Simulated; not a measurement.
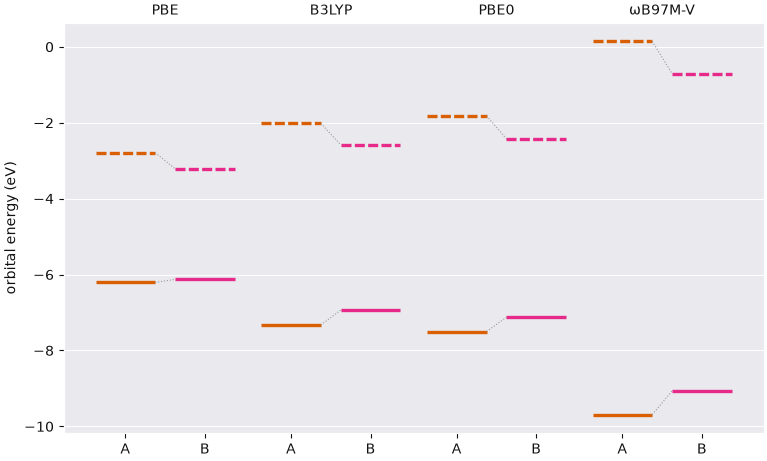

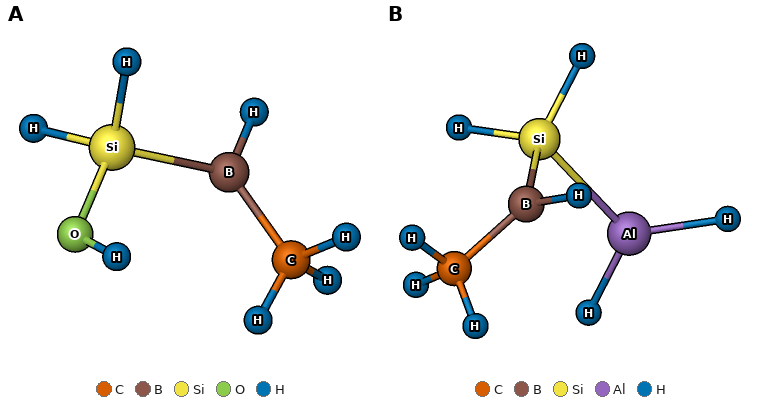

One change: A, CH₇BOSi (SMILES CB[SiH2]O), becomes B, CH₈AlBSi (SMILES CB[SiH2][AlH2]). OH on Si is replaced by AlH₂. HOMO (solid) and LUMO (dashed) computed in def2-TZVPP at PBE0-D4/def2-TZVP geometries, both minima by their frequencies, gas phase. Empty levels above zero depend strongly on the basis.

> What does the change do to HOMO and LUMO?

PBE: the HOMO rises by 0.08 eV, the LUMO falls by 0.42 eV, and the separation goes from 3.42 to 2.91 eV. B3LYP: the HOMO rises by 0.39 eV, the LUMO falls by 0.57 eV, and the separation goes from 5.31 to 4.35 eV. PBE0: the HOMO rises by 0.38 eV, the LUMO falls by 0.60 eV, and the separation goes from 5.68 to 4.70 eV. ωB97M-V: the HOMO rises by 0.62 eV, the LUMO falls by 0.85 eV, and the separation goes from 9.83 to 8.36 eV.

> Do the functionals agree on the effect?

They agree on the direction for both levels; the HOMO shift lies between 0.08 and 0.62 eV and the LUMO shift between −0.85 and −0.42 eV, while the separations themselves differ by up to 6.4 eV between functionals.

Note: one conformer of each flexible molecule.
